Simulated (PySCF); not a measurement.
# C₇H₅FN (doublet): what the fields show

```xyz
14

N     3.1963    0.0688   -0.7986
C     2.0360   -0.1304   -0.5017
C     0.8861   -0.2105    0.1557
C     0.1164   -1.1795    0.7905
C    -1.0366   -0.2541    1.0430
C    -1.9925   -0.1354   -0.1360
C    -1.2560    0.8136   -0.7035
F    -1.3247    1.4836   -1.8596
C    -0.1954    0.8603    0.3494
H     3.5571   -0.0396   -1.7397
H     0.2422   -2.2311    0.9405
H    -1.4503   -0.1655    2.0421
H    -2.8745   -0.6818   -0.4045
H     0.0952    1.8012    0.8003
```

Geometry: GFN2-xTB.

Theory: UKS B3LYP, pcH-1 on C F H N, non-relativistic, mean-field spin-orbit, GIAO in PySCF.

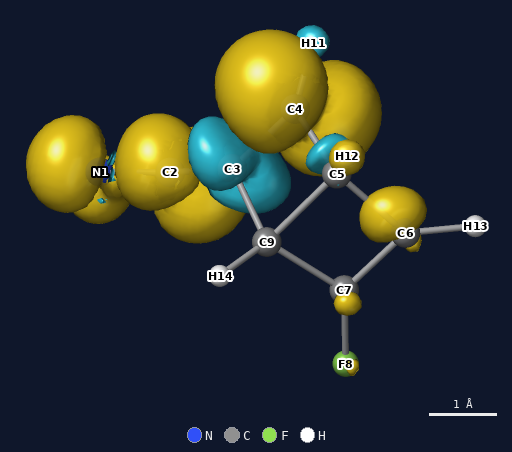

Figure 1. Isosurfaces of the spin density (α minus β) at +0.02 (yellow) and −0.02 e/Å³ (cyan), seen at a tilt.

> Describe the spin distribution.

The unpaired spin (1 electron) lies mostly on C4 (about 0.4), C2 (about 0.3) and N1 (about 0.1), in electrons by Hirshfeld's partition.

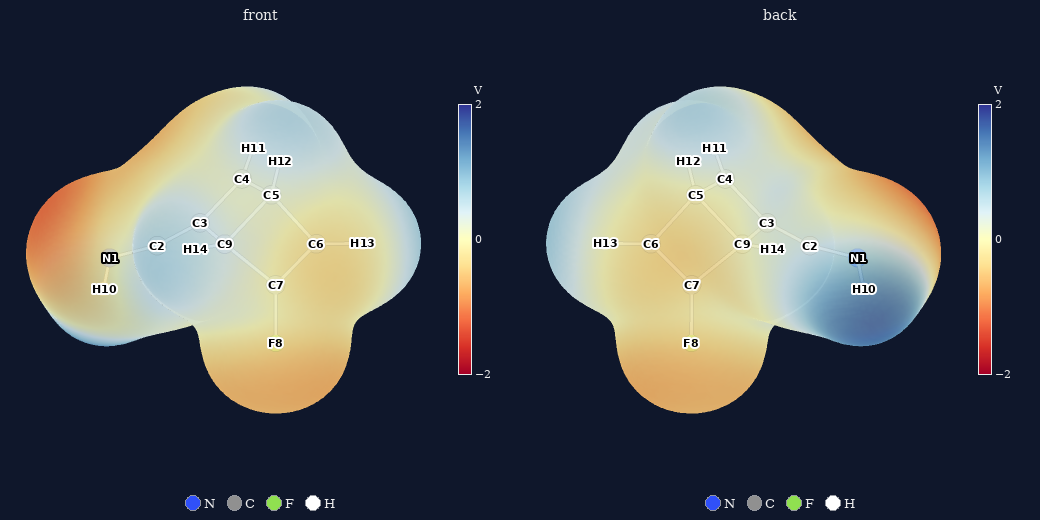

Figure 2. The electrostatic potential painted on the density surface at 0.001 e/bohr³, seen from the front and from behind; the colour scale runs from red (negative) to blue (positive).

> Where is the surface potential most negative and most positive?

The most negative region (about −1.1 V, or −25 kcal/mol for a unit charge) lies over N1, the most positive (about +1.6 V, or +37 kcal/mol for a unit charge) over H10. N1 is a likely acceptor of a hydrogen bond.

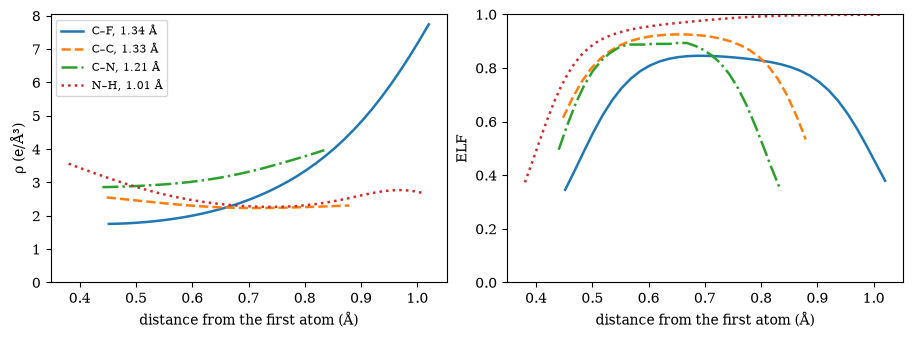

Figure 3. Electron density and ELF along straight lines between neighbouring atoms. The curves leave out the atomic cores.

> What kind of bonding do the profiles show?

C–F (1.34 Å): ρ at the midpoint is about 2.3 e/Å³; the ELF peaks at about 0.85 between the atoms (a shared but strongly polarised pair).
C–C (1.33 Å): the density is about 2.2 e/Å³ at the midpoint; the ELF peaks at about 0.95 between the atoms (a short, multiple covalent bond).
C–N (1.21 Å): ρ is about 3 e/Å³ halfway; the ELF peaks at about 0.90 between the atoms: a short, multiple covalent bond.
N–H (1.01 Å): ρ at the midpoint is about 2.8 e/Å³; the ELF climbs to about 1 towards the hydrogen, as it does in any bond to H; an ordinary covalent bond to hydrogen.

Cost: the PySCF run behind this (14 atoms in its input) took 2.2 min (wall time) on one thread of Arm Neoverse N1, with a peak memory of 1.1 GiB. The host was shared with other jobs.
